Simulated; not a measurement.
# The potential across Si/Mo(100)

A slab of Si/Mo(100) between vacuum on both sides (PBE, 6 × 6 k-points in the plane). The curve is the electrostatic potential energy of an electron, averaged over planes parallel to the surface; zero is the Fermi level.

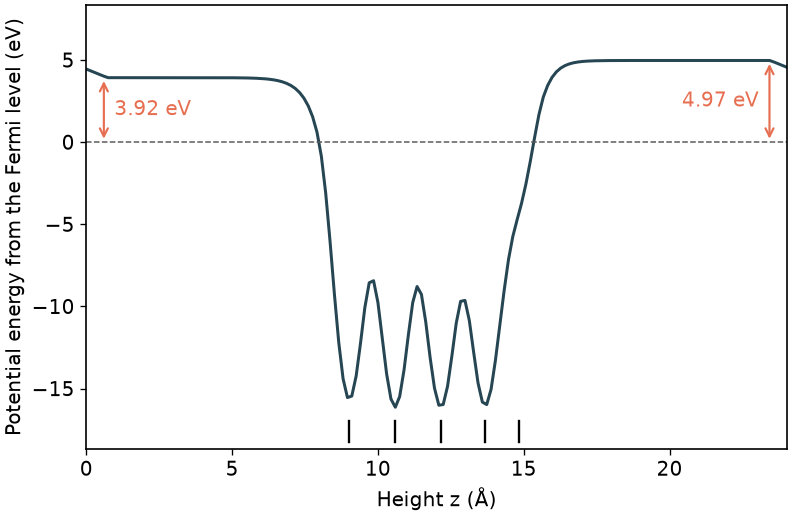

Away from the slab the potential is flat, and its height above the Fermi level is the work function: 4.97 eV on the upper face and 3.92 eV on the lower one. The difference of 1.05 eV is the step that the slab's dipole makes between its two sides. The kink at the cell's edge is the counter-step of the dipole correction. The ticks at the foot mark the five atomic layers, the adsorbate among them, 5.8 Å from the first to the last. There is one Si atom to 19.8 Å² of surface. Si sits on the upper face alone, in hollows; whether it would rather sit elsewhere isn't told here. The lower face is bare. Near the atoms the curve depends on how their cores are smoothed; only its flat parts count here. With so few layers the work function can still change by about a tenth of an eV as the slab grows.

Unless a measurement is named, the values are calculated.

Run time: 4.1 min on 4 threads of Arm Neoverse V1, shared host (relaxation of atoms and DOS, PBE, SiMo8, 18 atoms, k-mesh 6×6×1, cutoff 420 eV).
